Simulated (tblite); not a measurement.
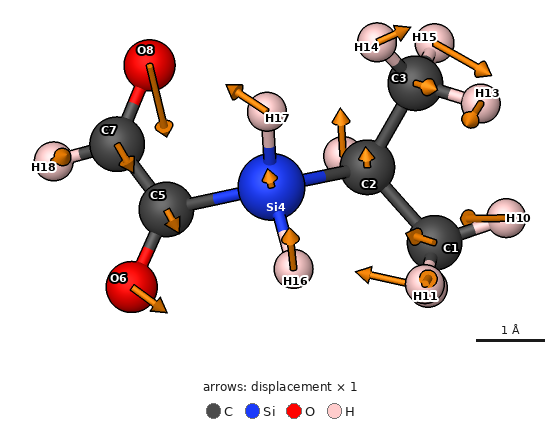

This is a relaxation of C5H10O2Si. The starting structure is drawn; orange arrows show the displacements, at their true length. The two geometries are superimposed by the best rigid fit.

A ball-and-stick model, seen face on.

All numbers below come from GFN2-xTB geometry optimisation, gas phase in tblite. 

What did the optimiser do to the structure, and how much energy did it gain?

Answer. The energy falls by 117.1 kJ/mol in 210 geometry steps. The atom that moves furthest after the best rigid fit is an O atom (1.51 Å). By element the largest moves are O 1.51 Å, H 1.27 Å, C 0.64 Å, Si 0.33 Å. Among the contacts that change: C–Si 1.822 → 1.950 Å, C–O 1.280 → 1.204 Å, C–Si 1.858 → 1.910 Å, C–H 1.127 → 1.088 Å. Bond angles that change, for instance: Si–C–C 124.7° → 110.1°, O–C–C 116.8° → 128.6°, C–C–H 121.8° → 110.7°. Among other motions, groups turn about C–C by about 75°, C–Si by about 50°, C–C by about 45°. The run took 1.6 s on 1 thread of Arm Neoverse V1, with other jobs on the host.
